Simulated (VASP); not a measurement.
**Si$_{7}$B: geometry relaxation (part 1 of 5)**

Si$_{7}$B (P6/mmm, 8 atoms in the cell), computed with Kohn-Sham DFT of a periodic cell, PBE, VASP PAW PBE potentials, recommended, no spin polarisation (VASP 6.6.1).

The structure was built on a prototype by a generator; it need not be a known phase.

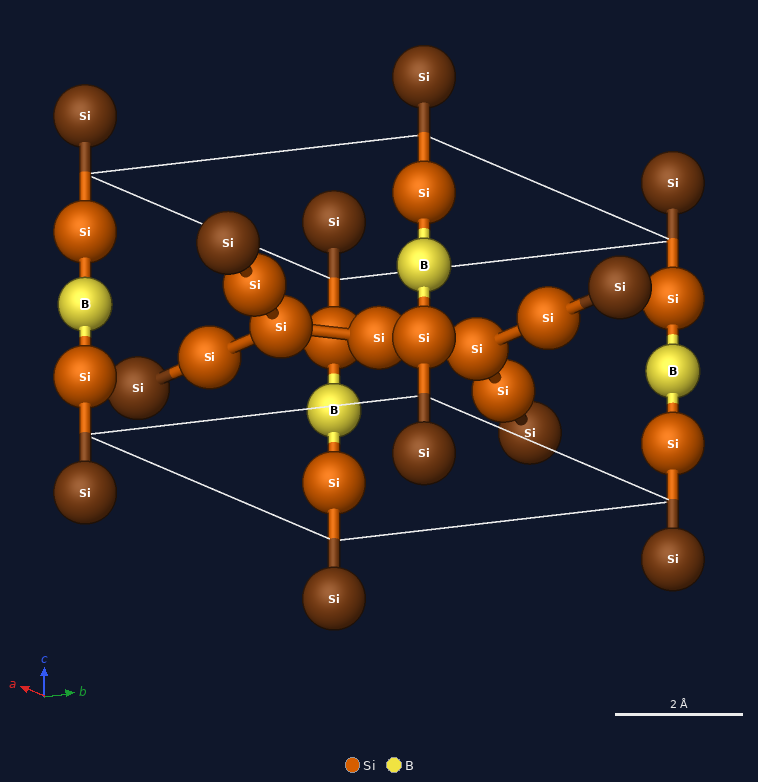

Fig. 1: The starting structure (ball-and-stick view of the cell of the calculation, seen at an oblique angle; neighbours outside the cell are drawn fainter).

INCAR
```
  PREC = Normal
  ENCUT = 520
  EDIFF = 1E-4
  ISMEAR = 0
  SIGMA = 0.15
  LREAL = F
  LASPH = T
  NELM = 60
  ALGO = Fast
  ISIF = 3
  LWAVE = F
  LCHARG = F
  GGA = PE
  IBRION = 2
  NSW = 24
  EDIFFG = -0.08
```

KPOINTS
```
Automatic mesh
0
Gamma
  4 4 4
```

POSCAR
```
Si7B
1.0
    5.5659302300      0.0000000000      0.0000000000
   -2.7829651100      4.8202369700      0.0000000000
    0.0000000000      0.0000000000      4.5744698600
Si B
7 1
Direct
    0.5000000000      0.0000000000      0.5000000000
    0.0000000000      0.5000000000      0.5000000000
    0.5000000000      0.5000000000      0.5000000000
    0.0000000000      0.0000000000      0.7780980900
    0.0000000000      0.0000000000      0.2219019100
    0.3333333300      0.6666666700      0.5000000000
    0.6666666700      0.3333333300      0.5000000000
    0.0000000000      0.0000000000      0.5000000000
```

Machine: 1 thread of AMD EPYC (Zen 4), 64 GiB of memory available, shared host.

Launched with:
```bash
cat potpaw_PBE.64/Si/POTCAR potpaw_PBE.64/B/POTCAR > POTCAR
mpirun -np 1 vasp_std > vasp.out
```

OSZICAR
```
N       E                     dE             d eps       ncg     rms          rms(c)
DAV:   1     0.177352251065E+03    0.17735E+03   -0.12885E+04   480   0.129E+03
DAV:   2     0.154232019767E+02   -0.16193E+03   -0.15570E+03   644   0.222E+02
DAV:   3     0.516796907868E+01   -0.10255E+02   -0.99089E+01   616   0.570E+01
DAV:   4     0.478982573505E+01   -0.37814E+00   -0.37233E+00   696   0.120E+01
DAV:   5     0.477989640225E+01   -0.99293E-02   -0.99005E-02   664   0.181E+00    0.229E+01
RMM:   6     0.211060031455E+02    0.16326E+02   -0.37070E+01   480   0.275E+01    0.115E+01
RMM:   7     0.216172082725E+02    0.51121E+00   -0.12862E+01   486   0.161E+01    0.669E+00
RMM:   8     0.217312518291E+02    0.11404E+00   -0.13223E+00   504   0.759E+00    0.257E+00
RMM:   9     0.217081342443E+02   -0.23118E-01   -0.38619E-01   532   0.331E+00    0.626E-01
RMM:  10     0.217052157802E+02   -0.29185E-02   -0.73719E-02   519   0.144E+00    0.357E-01
RMM:  11     0.217052258911E+02    0.10111E-04   -0.10736E-02   535   0.631E-01    0.226E-01
RMM:  12     0.217051333758E+02   -0.92515E-04   -0.44610E-03   481   0.334E-01    0.587E-02
RMM:  13     0.217051677261E+02    0.34350E-04   -0.67114E-04   406   0.168E-01
   1 F= 0.21705168E+02 E0= 0.21716750E+02  d E =0.217052E+02
       N       E                     dE             d eps       ncg     rms          rms(c)
DAV:   1    -0.801949666929E+02   -0.10190E+03   -0.18529E+03   776   0.127E+02    0.237E+01
RMM:   2    -0.560869956121E+02    0.24108E+02   -0.11996E+02   487   0.506E+01    0.181E+01
RMM:   3    -0.229851344477E+02    0.33102E+02   -0.40198E+01   497   0.253E+01    0.713E+00
RMM:   4    -0.177094198932E+02    0.52757E+01   -0.34847E+01   496   0.204E+01    0.560E+00
RMM:   5    -0.186445882727E+02   -0.93517E+00   -0.73434E+00   543   0.920E+00    0.203E+00
RMM:   6    -0.187747882109E+02   -0.13020E+00   -0.40060E+00   574   0.582E+00    0.135E+00
RMM:   7    -0.188866389521E+02   -0.11185E+00   -0.22059E+00   616   0.339E+00    0.861E-01
RMM:   8    -0.189766255523E+02   -0.89987E-01   -0.59541E-01   694   0.190E+00    0.394E-01
RMM:   9    -0.190491413128E+02   -0.72516E-01   -0.35457E-01   614   0.113E+00    0.239E-01
RMM:  10    -0.190701874454E+02   -0.21046E-01   -0.16235E-01   669   0.651E-01    0.198E-01
RMM:  11    -0.190935618396E+02   -0.23374E-01   -0.18717E-01   675   0.448E-01    0.124E-01
RMM:  12    -0.191169071627E+02   -0.23345E-01   -0.16091E-01   631   0.359E-01    0.128E-01
RMM:  13    -0.191300707658E+02   -0.13164E-01   -0.11765E-01   602   0.320E-01    0.102E-01
RMM:  14    -0.191447641492E+02   -0.14693E-01   -0.12028E-01   621   0.304E-01    0.972E-02
RMM:  15    -0.191825821353E+02   -0.37818E-01   -0.29328E-01   572   0.256E-01    0.596E-02
RMM:  16    -0.192350628504E+02   -0.52481E-01   -0.47478E-01   470   0.221E-01    0.142E-01
RMM:  17    -0.192438088362E+02   -0.87460E-02   -0.61633E-02   429   0.181E-01    0.199E-01
RMM:  18    -0.192451869810E+02   -0.13781E-02   -0.14399E-02   384   0.130E-01    0.189E-01
RMM:  19    -0.192464471571E+02   -0.12602E-02   -0.10674E-02   308   0.108E-01    0.198E-01
RMM:  20    -0.192465366838E+02   -0.89527E-04   -0.63741E-04   303   0.102E-01
   2 F= -.19246537E+02 E0= -.19177928E+02  d E =-.409517E+02
       N       E                     dE             d eps       ncg     rms          rms(c)
DAV:   1    -0.213639594033E+02   -0.21175E+01   -0.16128E+01   528   0.151E+01    0.263E+00
RMM:   2    -0.211959711852E+02    0.16799E+00   -0.13983E+00   490   0.382E+00    0.139E+00
RMM:   3    -0.211348296701E+02    0.61142E-01   -0.81507E-01   502   0.271E+00    0.540E-01
RMM:   4    -0.211309291390E+02    0.39005E-02   -0.10160E-01   545   0.127E+00    0.398E-01
RMM:   5    -0.211336014402E+02   -0.26723E-02   -0.56945E-02   558   0.644E-01    0.237E-01
RMM:   6    -0.211323227211E+02    0.12787E-02   -0.22392E-02   550   0.433E-01    0.255E-01
RMM:   7    -0.211331264229E+02   -0.80370E-03   -0.52609E-03   566   0.277E-01    0.141E-01
RMM:   8    -0.211322909166E+02    0.83551E-03   -0.13477E-02   517   0.194E-01    0.557E-02
RMM:   9    -0.211318796548E+02    0.41126E-03    0.20919E-03   469   0.106E-01    0.387E-02
RMM:  10    -0.211320580441E+02   -0.17839E-03   -0.24763E-03   359   0.586E-02    0.199E-02
RMM:  11    -0.211318399557E+02    0.21809E-03    0.18725E-03   344   0.488E-02    0.707E-03
RMM:  12    -0.211319810910E+02   -0.14114E-03   -0.14570E-03   271   0.340E-02    0.552E-03
RMM:  13    -0.211318303108E+02    0.15078E-03    0.15053E-03   190   0.256E-02    0.630E-03
RMM:  14    -0.211319298786E+02   -0.99568E-04   -0.10180E-03   159   0.235E-02    0.306E-03
RMM:  15    -0.211318269530E+02    0.10293E-03    0.10308E-03   147   0.222E-02    0.189E-03
RMM:  16    -0.211319010351E+02   -0.74082E-04   -0.73068E-04   110   0.199E-02
   3 F= -.21131901E+02 E0= -.21078340E+02  d E =-.428371E+02
       N       E                     dE             d eps       ncg     rms          rms(c)
DAV:   1    -0.226502624866E+02   -0.15184E+01   -0.17891E+01   488   0.164E+01    0.270E+00
RMM:   2    -0.224322319290E+02    0.21803E+00   -0.68382E-01   484   0.366E+00    0.137E+00
RMM:   3    -0.223433273709E+02    0.88905E-01   -0.39356E-01   490   0.237E+00    0.402E-01
RMM:   4    -0.223414656518E+02    0.18617E-02   -0.10605E-01   517   0.129E+00    0.396E-01
RMM:   5    -0.223449798724E+02   -0.35142E-02   -0.43280E-02   544   0.592E-01    0.226E-01
RMM:   6    -0.223432343774E+02    0.17455E-02   -0.11896E-02   541   0.358E-01    0.255E-01
RMM:   7    -0.223450605300E+02   -0.18262E-02   -0.20322E-02   570   0.280E-01    0.189E-01
RMM:   8    -0.223429156471E+02    0.21449E-02   -0.11351E-02   532   0.206E-01    0.315E-02
RMM:   9    -0.223428949969E+02    0.20650E-04   -0.12674E-04   383   0.952E-02
   4 F= -.22342895E+02 E0= -.22291693E+02  d E =-.440481E+02
       N       E                     dE             d eps       ncg     rms          rms(c)
DAV:   1     0.832043875374E+02    0.10555E+03   -0.11294E+03   520   0.160E+02    0.141E+02
RMM:   2     0.976786964148E+02    0.14474E+02   -0.74852E+01   485   0.392E+01    0.127E+02
RMM:   3     0.999247096370E+02    0.22460E+01   -0.77655E+01   516   0.403E+01    0.488E+01
RMM:   4     0.101198159069E+03    0.12734E+01   -0.79102E+00   497   0.186E+01    0.168E+01
RMM:   5     0.101941126826E+03    0.74297E+00   -0.22985E+00   531   0.862E+00    0.173E+01
RMM:   6     0.101769760155E+03   -0.17137E+00    0.22639E+00   526   0.523E+00    0.350E+01
RMM:   7     0.102176025885E+03    0.40627E+00   -0.15043E+00   545   0.439E+00    0.283E+01
RMM:   8     0.102197196740E+03    0.21171E-01   -0.16276E-01   573   0.200E+00    0.158E+01
RMM:   9     0.102182266039E+03   -0.14931E-01   -0.61680E-02   629   0.904E-01    0.197E+01
RMM:  10     0.102014567797E+03   -0.16770E+00   -0.26930E-01   567   0.100E+00    0.201E+01
RMM:  11     0.101942041414E+03   -0.72526E-01   -0.90627E-02   578   0.773E-01    0.149E+01
RMM:  12     0.102153962231E+03    0.21192E+00   -0.19864E-01   617   0.103E+00    0.213E+01
RMM:  13     0.102202601515E+03    0.48639E-01   -0.17145E-01   596   0.786E-01    0.107E+01
RMM:  14     0.102189420281E+03   -0.13181E-01   -0.22514E-02   535   0.528E-01    0.176E+01
RMM:  15     0.102200511604E+03    0.11091E-01   -0.16745E-02   553   0.412E-01    0.157E+01
RMM:  16     0.102208206182E+03    0.76946E-02   -0.40526E-03   560   0.263E-01    0.108E+01
RMM:  17     0.102210662533E+03    0.24564E-02   -0.15605E-03   454   0.163E-01    0.785E+00
RMM:  18     0.102212954740E+03    0.22922E-02   -0.36192E-03   495   0.197E-01    0.287E+00
RMM:  19     0.102213310957E+03    0.35622E-03   -0.11203E-04   424   0.128E-01    0.122E+00
RMM:  20     0.102213308988E+03   -0.19695E-05   -0.66306E-04   353   0.833E-02
   5 F= 0.10221331E+03 E0= 0.10227627E+03  d E =0.805081E+02
       N       E                     dE             d eps       ncg     rms          rms(c)
DAV:   1    -0.371004216372E+02   -0.13931E+03   -0.64924E+02   480   0.970E+01    0.258E+02
RMM:   2    -0.286237134075E+02    0.84767E+01   -0.25871E+01   488   0.240E+01    0.157E+02
RMM:   3    -0.247028131015E+02    0.39209E+01   -0.24645E+01   496   0.168E+01    0.581E+00
RMM:   4    -0.229178006006E+02    0.17850E+01   -0.65404E+00   526   0.880E+00    0.238E+00
RMM:   5    -0.229319014873E+02   -0.14101E-01   -0.17867E+00   617   0.442E+00    0.208E+00
RMM:   6    -0.229386659064E+02   -0.67644E-02   -0.46841E-01   597   0.171E+00    0.185E+00
RMM:   7    -0.228839906023E+02    0.54675E-01   -0.17851E-01   525   0.130E+00    0.838E-01
RMM:   8    -0.229107267062E+02   -0.26736E-01   -0.43510E-01   604   0.172E+00    0.731E-01
RMM:   9    -0.228996235173E+02    0.11103E-01   -0.15577E-02   562   0.669E-01    0.471E-01
RMM:  10    -0.229063673551E+02   -0.67438E-02   -0.17625E-02   544   0.421E-01    0.508E-01
RMM:  11    -0.229089951143E+02   -0.26278E-02   -0.93753E-02   633   0.692E-01    0.303E-01
RMM:  12    -0.229094839119E+02   -0.48880E-03   -0.44555E-03   567   0.239E-01    0.328E-01
RMM:  13    -0.229087952319E+02    0.68868E-03   -0.11104E-03   502   0.118E-01    0.311E-01
RMM:  14    -0.229059446974E+02    0.28505E-02   -0.40192E-03   642   0.212E-01    0.212E-01
RMM:  15    -0.229055344917E+02    0.41021E-03    0.12213E-03   407   0.101E-01    0.187E-01
RMM:  16    -0.229051843436E+02    0.35015E-03    0.95557E-04   338   0.643E-02    0.165E-01
RMM:  17    -0.229050833040E+02    0.10104E-03    0.15537E-04   309   0.472E-02    0.153E-01
RMM:  18    -0.229048783831E+02    0.20492E-03    0.55473E-04   290   0.452E-02    0.140E-01
RMM:  19    -0.229048131104E+02    0.65273E-04    0.14894E-04   234   0.376E-02
   6 F= -.22904813E+02 E0= -.22850826E+02  d E =-.446100E+02
       N       E                     dE             d eps       ncg     rms          rms(c)
DAV:   1    -0.299293066652E+02   -0.70244E+01   -0.18172E+02   536   0.548E+01    0.129E+01
RMM:   2    -0.266480595409E+02    0.32812E+01   -0.87385E+00   482   0.130E+01    0.527E+00
RMM:   3    -0.260876602818E+02    0.56040E+00   -0.86673E+00   523   0.989E+00    0.285E+00
RMM:   4    -0.259652402105E+02    0.12242E+00   -0.87714E-01   532   0.459E+00    0.302E+00
RMM:   5    -0.261141830595E+02   -0.14894E+00   -0.22315E+00   577   0.321E+00    0.231E+00
RMM:   6    -0.261677267528E+02   -0.53544E-01   -0.32200E-01   535   0.183E+00    0.217E+00
RMM:   7    -0.259229159481E+02    0.24481E+00   -0.97289E-01   582   0.195E+00    0.145E+00
RMM:   8    -0.259291218054E+02   -0.62059E-02   -0.28452E-01   586   0.106E+00    0.161E+00
RMM:   9    -0.259617117986E+02   -0.32590E-01   -0.14171E-01   611   0.645E-01    0.167E+00
RMM:  10    -0.258998661521E+02    0.61846E-01   -0.16211E-01   602   0.702E-01    0.721E-01
RMM:  11    -0.259040480910E+02   -0.41819E-02   -0.63456E-02   589   0.474E-01    0.520E-01
RMM:  12    -0.258928736926E+02    0.11174E-01    0.21458E-02   507   0.261E-01    0.166E-01
RMM:  13    -0.258914526779E+02    0.14210E-02    0.84261E-03   500   0.184E-01    0.117E-01
RMM:  14    -0.258903666349E+02    0.10860E-02    0.10922E-02   368   0.975E-02    0.814E-02
RMM:  15    -0.258898306232E+02    0.53601E-03    0.49183E-03   300   0.675E-02    0.421E-02
RMM:  16    -0.258892088214E+02    0.62180E-03    0.61743E-03   246   0.543E-02    0.862E-03
RMM:  17    -0.258888133613E+02    0.39546E-03    0.40529E-03   223   0.504E-02    0.176E-02
RMM:  18    -0.258883799403E+02    0.43342E-03    0.42997E-03   181   0.445E-02    0.147E-02
RMM:  19    -0.258879459252E+02    0.43402E-03    0.42569E-03   189   0.438E-02    0.410E-03
RMM:  20    -0.258877760292E+02    0.16990E-03    0.17155E-03   136   0.381E-02    0.128E-03
RMM:  21    -0.258874351476E+02    0.34088E-03    0.34137E-03   124   0.360E-02    0.268E-03
RMM:  22    -0.258872391680E+02    0.19598E-03    0.19793E-03   111   0.347E-02    0.259E-03
RMM:  23    -0.258870145821E+02    0.22459E-03    0.22505E-03   104   0.339E-02    0.258E-03
RMM:  24    -0.258868417180E+02    0.17286E-03    0.17383E-03   100   0.328E-02    0.304E-03
RMM:  25    -0.258866699580E+02    0.17176E-03    0.17233E-03    97   0.321E-02    0.353E-03
RMM:  26    -0.258865340143E+02    0.13594E-03    0.13688E-03   106   0.321E-02    0.251E-03
RMM:  27    -0.258863897446E+02    0.14427E-03    0.14477E-03   107   0.317E-02    0.296E-03
RMM:  28    -0.258862780787E+02    0.11167E-03    0.11242E-03    98   0.310E-02    0.314E-03
RMM:  29    -0.258861572034E+02    0.12088E-03    0.12113E-03    93   0.301E-02    0.352E-03
RMM:  30    -0.258860678416E+02    0.89362E-04    0.89866E-04    90   0.295E-02
   7 F= -.25886068E+02 E0= -.25828865E+02  d E =-.475912E+02
       N       E                     dE             d eps       ncg     rms          rms(c)
DAV:   1    -0.203356906163E+02    0.55505E+01   -0.84753E+01   540   0.390E+01    0.790E+00
RMM:   2    -0.191145314775E+02    0.12212E+01   -0.40246E+00   481   0.985E+00    0.368E+00
RMM:   3    -0.186076145466E+02    0.50692E+00   -0.24986E+00   491   0.673E+00    0.120E+00
RMM:   4    -0.186142489029E+02   -0.66344E-02   -0.39257E-01   523   0.326E+00    0.127E+00
RMM:   5    -0.186166622640E+02   -0.24134E-02   -0.11946E-01   589   0.148E+00    0.103E+00
RMM:   6    -0.186153094957E+02    0.13528E-02   -0.17701E-02   571   0.541E-01    0.415E-01
RMM:   7    -0.186131958860E+02    0.21136E-02   -0.13989E-02   510   0.412E-01    0.936E-02
RMM:   8    -0.186133970177E+02   -0.20113E-03   -0.42934E-03   555   0.219E-01    0.624E-02
RMM:   9    -0.186134577542E+02   -0.60736E-04   -0.87598E-04   383   0.941E-02
   8 F= -.18613458E+02 E0= -.18574497E+02  d E =-.403186E+02
       N       E                     dE             d eps       ncg     rms          rms(c)
DAV:   1    -0.275706147423E+02   -0.89572E+01   -0.66348E+01   488   0.341E+01    0.514E+00
RMM:   2    -0.267530313203E+02    0.81758E+00   -0.31721E+00   489   0.812E+00    0.335E+00
RMM:   3    -0.263625038293E+02    0.39053E+00   -0.64583E-01   500   0.361E+00    0.200E+00
RMM:   4    -0.262225455825E+02    0.13996E+00   -0.62174E-01   525   0.252E+00    0.118E+00
RMM:   5    -0.261671135125E+02    0.55432E-01   -0.15982E-01   495   0.175E+00    0.438E-01
RMM:   6    -0.261672373921E+02   -0.12388E-03   -0.56969E-02   553   0.943E-01    0.309E-01
RMM:   7    -0.261688126994E+02   -0.15753E-02   -0.16149E-02   559   0.461E-01    0.110E-01
RMM:   8    -0.261690494710E+02   -0.23677E-03   -0.50324E-03   558   0.225E-01    0.768E-02
RMM:   9    -0.261692781755E+02   -0.22870E-03   -0.20280E-03   413   0.111E-01    0.282E-02
RMM:  10    -0.261693157101E+02   -0.37535E-04   -0.75056E-04   339   0.670E-02
   9 F= -.26169316E+02 E0= -.26113419E+02  d E =-.478745E+02
       N       E                     dE             d eps       ncg     rms          rms(c)
DAV:   1    -0.260086945438E+02    0.16058E+00   -0.25870E+00   504   0.667E+00    0.139E+00
RMM:   2    -0.259675737316E+02    0.41121E-01   -0.12734E-01   482   0.174E+00    0.650E-01
RMM:   3    -0.259557961946E+02    0.11778E-01   -0.44322E-02   487   0.963E-01    0.193E-01
RMM:   4    -0.259544816826E+02    0.13145E-02   -0.14206E-02   500   0.562E-01    0.121E-01
RMM:   5    -0.259547870033E+02   -0.30532E-03   -0.35129E-03   558   0.261E-01    0.146E-01
RMM:   6    -0.259548539918E+02   -0.66988E-04   -0.66155E-04   379   0.957E-02
  10 F= -.25954854E+02 E0= -.25904592E+02  d E =-.476600E+02
       N       E                     dE             d eps       ncg     rms          rms(c)
DAV:   1    -0.322676144651E+02   -0.63128E+01   -0.16074E+02   480   0.510E+01    0.726E+00
RMM:   2    -0.296824761252E+02    0.25851E+01   -0.10826E+01   500   0.129E+01    0.393E+00
RMM:   3    -0.293356648801E+02    0.34681E+00   -0.19233E+00   498   0.601E+00    0.239E+00
RMM:   4    -0.291652132823E+02    0.17045E+00   -0.61261E-01   507   0.325E+00    0.127E+00
RMM:   5    -0.291309056943E+02    0.34308E-01   -0.38451E-01   510   0.252E+00    0.560E-01
RMM:   6    -0.291378267423E+02   -0.69210E-02   -0.15492E-01   547   0.138E+00    0.524E-01
RMM:   7    -0.291354988930E+02    0.23278E-02   -0.21109E-02   581   0.654E-01    0.419E-01
RMM:   8    -0.291337878098E+02    0.17111E-02   -0.83257E-03   496   0.297E-01    0.208E-01
RMM:   9    -0.291330668274E+02    0.72098E-03   -0.11331E-02   511   0.251E-01    0.110E-01
RMM:  10    -0.291329782949E+02    0.88533E-04   -0.12173E-03   395   0.104E-01    0.543E-02
RMM:  11    -0.291330781183E+02   -0.99823E-04   -0.79363E-04   326   0.614E-02
  11 F= -.29133078E+02 E0= -.29068599E+02  d E =-.317822E+01
       N       E                     dE             d eps       ncg     rms          rms(c)
DAV:   1    -0.294478685016E+02   -0.31489E+00   -0.54018E+00   512   0.933E+00    0.139E+00
RMM:   2    -0.294250957091E+02    0.22773E-01   -0.41083E-01   499   0.271E+00    0.116E+00
RMM:   3    -0.294077398665E+02    0.17356E-01   -0.13768E-01   519   0.129E+00    0.608E-01
RMM:   4    -0.293985898584E+02    0.91500E-02   -0.29823E-02   515   0.693E-01    0.265E-01
RMM:   5    -0.293977042984E+02    0.88556E-03   -0.98821E-03   509   0.414E-01    0.102E-01
RMM:   6    -0.293978355287E+02   -0.13123E-03   -0.50658E-03   531   0.251E-01    0.860E-02
RMM:   7    -0.293978830287E+02   -0.47500E-04   -0.12373E-03   368   0.119E-01    0.678E-02
RMM:   8    -0.293979338721E+02   -0.50843E-04   -0.88119E-04   334   0.689E-02
  12 F= -.29397934E+02 E0= -.29317506E+02  d E =-.344308E+01
       N       E                     dE             d eps       ncg     rms          rms(c)
DAV:   1    -0.296772240610E+02   -0.27934E+00   -0.21388E+01   480   0.188E+01    0.265E+00
RMM:   2    -0.295493470587E+02    0.12788E+00   -0.10914E+00   484   0.511E+00    0.150E+00
RMM:   3    -0.295459017452E+02    0.34453E-02   -0.54476E-01   506   0.277E+00    0.955E-01
RMM:   4    -0.295285527422E+02    0.17349E-01   -0.11937E-01   531   0.144E+00    0.495E-01
RMM:   5    -0.295218406091E+02    0.67121E-02   -0.44487E-02   514   0.733E-01    0.297E-01
RMM:   6    -0.295226931144E+02   -0.85251E-03   -0.23134E-02   548   0.452E-01    0.153E-01
RMM:   7    -0.295225634829E+02    0.12963E-03   -0.11383E-02   514   0.294E-01    0.123E-01
RMM:   8    -0.295226082051E+02   -0.44722E-04   -0.39415E-03   393   0.147E-01    0.308E-02
RMM:   9    -0.295227679238E+02   -0.15972E-03   -0.17446E-03   358   0.828E-02    0.215E-02
RMM:  10    -0.295228742375E+02   -0.10631E-03   -0.10963E-03   256   0.375E-02    0.231E-02
```

Time and hardware: the PBE cell relaxation behind this (8 atoms in its input) took 3.3 min on one MPI rank of AMD EPYC 9R14 (Zen 4). The machine was shared, so the time is rough.
